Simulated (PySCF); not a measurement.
# Two runs on C5H4F2

System: C5H4F2, SMILES C=C1C=C1C(F)F.
Method of run A: TDDFT LDA/def2-SVPD, vertical, gas phase, core orbitals frozen in the response (PySCF 2.14.0).

The geometry comes from this level: PBE0-D3(BJ)/def2-SVP. Text and figures count atoms from 1; the logs count them from 0 in places.

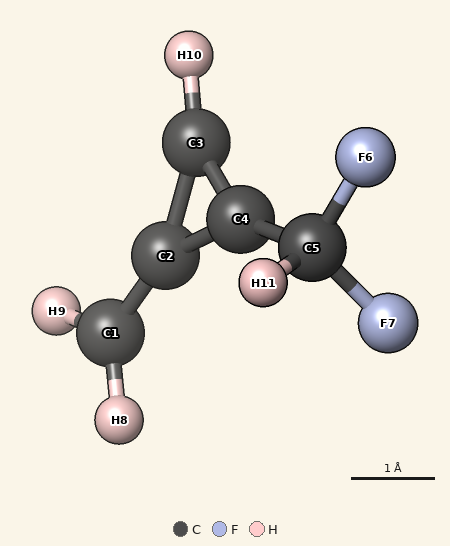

Figure 1. The structure (ball-and-stick view, seen at a tilt; atoms are numbered from 1 in the order of the input).

### Input, run A
```
{"job": {"kind": "uv", "xc": "LDA", "basis": "def2-SVPD", "ip": true}, "charge": 0, "multiplicity": 1}
C     -2.177718     0.068509     0.077730
C     -0.902628     0.408993    -0.086533
C      0.140725     1.344000    -0.422938
C      0.509821     0.128145    -0.064654
C      1.605277    -0.825110     0.224573
F      2.796769    -0.294074    -0.109288
F      1.428501    -1.957816    -0.484841
H     -2.449870    -0.937800     0.399823
H     -2.974950     0.788353    -0.114561
H      0.443163     2.342043    -0.733112
H      1.623881    -1.088358     1.298577
```

The first line tells a small driver script what to run in PySCF; the rest is the geometry in Å.

Command:
```bash
OMP_NUM_THREADS=1 python <driver script> task.json out
```

Hardware: 1 CPU thread, shared host.

### Output (run A)
```
coarse grid: 10088 points
cycle   1  E = -389.0421105310  dE =  1.002e+00  |g| = 6.948e-01  |ddm| = 6.687e+00
cycle   2  E = -388.6944962227  dE =  3.476e-01  |g| = 1.404e+00  |ddm| = 3.080e+00
cycle   3  E = -389.1254074421  dE = -4.309e-01  |g| = 2.935e-01  |ddm| = 2.423e+00
cycle   4  E = -389.1474413843  dE = -2.203e-02  |g| = 9.873e-02  |ddm| = 5.997e-01
cycle   5  E = -389.1492463977  dE = -1.805e-03  |g| = 4.866e-02  |ddm| = 2.245e-01
cycle   6  E = -389.1498251185  dE = -5.787e-04  |g| = 1.513e-02  |ddm| = 9.990e-02
cycle   7  E = -389.1498802857  dE = -5.517e-05  |g| = 4.809e-03  |ddm| = 2.438e-02
cycle   8  E = -389.1498860021  dE = -5.716e-06  |g| = 1.052e-03  |ddm| = 6.684e-03
final grid: 100736 points
cycle   9  E = -389.2073582362  dE = -3.798e-05  |g| = 4.991e-03  |ddm| = 1.217e-01
cycle  10  E = -389.2073462309  dE =  1.201e-05  |g| = 9.674e-03  |ddm| = 1.487e-02
cycle  11  E = -389.2073622870  dE = -1.606e-05  |g| = 1.130e-03  |ddm| = 9.746e-03
cycle  12  E = -389.2073625398  dE = -2.528e-07  |g| = 5.318e-04  |ddm| = 2.530e-03
cycle  13  E = -389.2073626100  dE = -7.027e-08  |g| = 1.665e-04  |ddm| = 1.052e-03
cycle  14  E = -389.2073626163  dE = -6.301e-09  |g| = 4.555e-05  |ddm| = 2.790e-04
cycle  15  E = -389.2073626167  dE = -3.171e-10  |g| = 1.930e-05  |ddm| = 6.243e-05
converged SCF energy = -389.2073626167

Static polarisability (au): isotropic 63.480, principal 43.699 62.422 84.318

Singlet excitations
state   eV       nm        f      main configurations
  1   3.4135    363.2   0.01614   H->L 0.98
  2   5.3484    231.8   0.00123   H-1->L 0.99
  3   5.5845    222.0   0.00559   H->L+2 0.89, H->L+1 0.09
  4   5.9517    208.3   0.02177   H->L+3 0.83, H->L+1 0.14
  5   6.3995    193.7   0.00665   H->L+4 0.97
  6   6.5190    190.2   0.01722   H-2->L 0.95
  7   6.6117    187.5   0.11288   H->L+5 0.62, H->L+1 0.21
  8   6.8835    180.1   0.25700   H->L+1 0.37, H->L+5 0.33, H->L+8 0.09
  9   7.1731    172.8   0.00660   H->L+6 0.98
 10   7.2461    171.1   0.00678   H-3->L 0.79, H->L+7 0.15

Triplet excitations (Tamm-Dancoff, eV): 2.7950 4.7968 5.0332 5.5198
Vertical ionisation energy (delta-SCF) = 8.9065 eV
Vertical electron affinity (delta-SCF) = -0.3521 eV
```

For run B the input was changed thus:
```diff
-"xc": "LDA"
+"xc": "HF"
```

How does run B compare with run A?

The total energies belong to different methods, so their difference says nothing on which is more stable or more accurate. The HOMO goes from −5.61 to −8.54 eV. The LUMO goes from −2.55 to 2.34 eV. The dipole moment goes from 1.71 to 2.00 D. The lowest excitation goes from 3.41 to 5.45 eV. The strongest computed line goes from 6.88 to 7.24 eV (the strongest in each run, whichever transition that is). The method changes from LDA to HF. Exact exchange removes part of the self-interaction error of semilocal functionals, which pushes filled and empty levels apart. The SCF takes 11 iterations against 15.

### Output (run B)
```
final grid: 100736 points
cycle   1  E = -389.9658916293  dE =  1.814e+00  |g| = 8.114e-01  |ddm| = 4.689e+00
cycle   2  E = -390.0938694850  dE = -1.280e-01  |g| = 4.595e-01  |ddm| = 1.626e+00
cycle   3  E = -390.1334045791  dE = -3.954e-02  |g| = 8.348e-02  |ddm| = 7.103e-01
cycle   4  E = -390.1355243084  dE = -2.120e-03  |g| = 2.510e-02  |ddm| = 2.156e-01
cycle   5  E = -390.1357150170  dE = -1.907e-04  |g| = 5.523e-03  |ddm| = 7.241e-02
cycle   6  E = -390.1357272771  dE = -1.226e-05  |g| = 2.217e-03  |ddm| = 2.031e-02
cycle   7  E = -390.1357301730  dE = -2.896e-06  |g| = 6.823e-04  |ddm| = 9.356e-03
cycle   8  E = -390.1357305164  dE = -3.434e-07  |g| = 1.771e-04  |ddm| = 3.100e-03
cycle   9  E = -390.1357305404  dE = -2.398e-08  |g| = 7.310e-05  |ddm| = 7.179e-04
cycle  10  E = -390.1357305436  dE = -3.225e-09  |g| = 2.303e-05  |ddm| = 2.851e-04
cycle  11  E = -390.1357305441  dE = -4.268e-10  |g| = 9.768e-06  |ddm| = 1.028e-04
converged SCF energy = -390.1357305441

Static polarisability (au): isotropic 58.781, principal 40.716 57.200 78.427

Singlet excitations
state   eV       nm        f      main configurations
  1   5.4527    227.4   0.05942   H->L+1 0.48, H->L 0.26, H->L+2 0.12
  2   6.2546    198.2   0.01542   H->L 0.44, H->L+1 0.20, H->L+2 0.16
  3   7.2400    171.2   0.56272   H->L+8 0.46, H->L+5 0.25, H->L+2 0.12
  4   7.3294    169.2   0.00271   H-1->L+1 0.45, H-1->L 0.19, H-1->L+2 0.12
  5   7.3720    168.2   0.11865   H->L+2 0.43, H->L+1 0.15, H->L+8 0.09
  6   7.5811    163.5   0.02328   H->L+3 0.33, H->L+6 0.24, H->L+7 0.21
  7   7.8160    158.6   0.00104   H->L+7 0.28, H->L+4 0.20, H->L+3 0.10
  8   8.1659    151.8   0.00046   H-3->L+1 0.33, H-3->L 0.14, H-3->L+2 0.09
  9   8.3280    148.9   0.00374   H->L+4 0.39, H->L+9 0.15, H->L+3 0.09
 10   8.6549    143.3   0.00842   H->L+6 0.46, H->L+3 0.11, H->L 0.09

Triplet excitations (Tamm-Dancoff, eV): 3.4457 4.2015 5.9765 6.7637
Vertical ionisation energy (delta-SCF) = 7.1256 eV
```

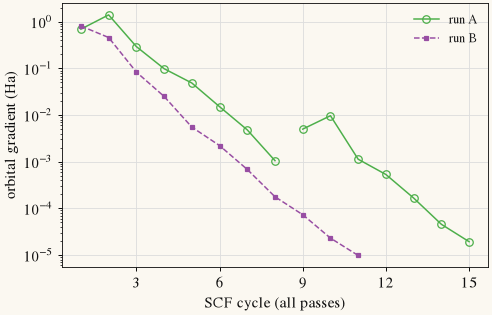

Figure 2. Convergence of the two runs: orbital gradient against the SCF cycle. A break in a curve parts two SCF passes (coarse and final grid). Run A takes 15 cycles in all, and run B takes 11.

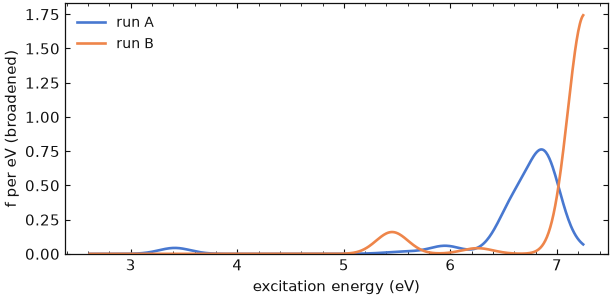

Figure 3. Absorption of the two runs from their computed states, each broadened by a Gaussian of 0.35 eV full width; the range ends where the shorter list of states ends.

### The two runs side by side

```csv
quantity,run A,run B
outcome,converged,converged
total energy (hartree),−389.207363,−390.135731
HOMO (eV),−5.61,−8.54
LUMO (eV),−2.55,2.34
dipole moment (D),1.71,2.00
lowest excitation (eV),3.41,5.45
SCF iterations,15,11
strongest computed line (eV),6.88,7.24
basis functions,178,178
wall time (shared host),71 s,21 s
```

Hardware for the timed runs behind this: one thread of Arm Neoverse N1. The machines were shared with other jobs.
